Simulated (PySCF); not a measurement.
```xyz
2

At    0.0000    0.0000   -0.1432
O     0.0000    0.0000    1.8798
```

Core potentials replace the inner electrons of At.

Level of theory: PySCF, PBE0/aug-cc-pVDZ(-PP), non-relativistic Hamiltonian with scalar-relativistic core potentials where named, at a bond length of 2.023 Å.

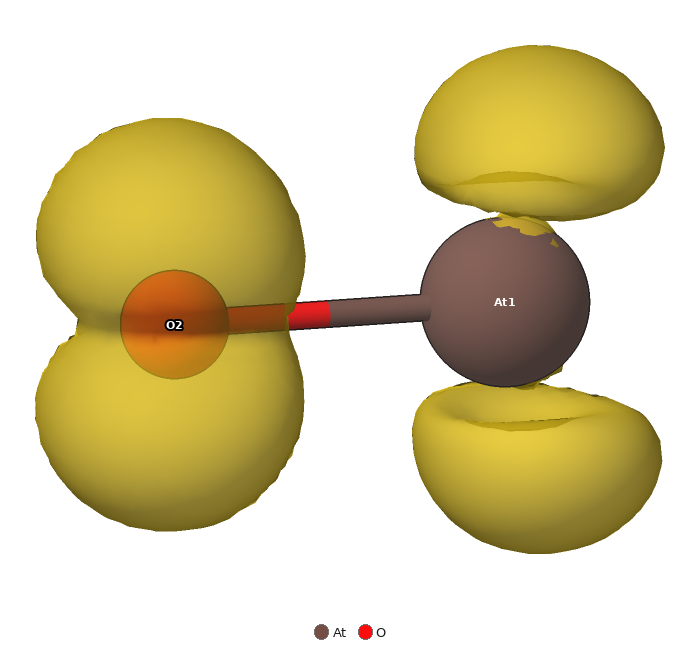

AtO (doublet). Isosurface of the spin density (α minus β) at +0.03 e/Å³ (yellow), seen from one side.

### Where is the unpaired spin?

The unpaired spin (1 electron) lies mostly on O2 (about 0.7) and At1 (about 0.3), in electrons by Hirshfeld's partition.
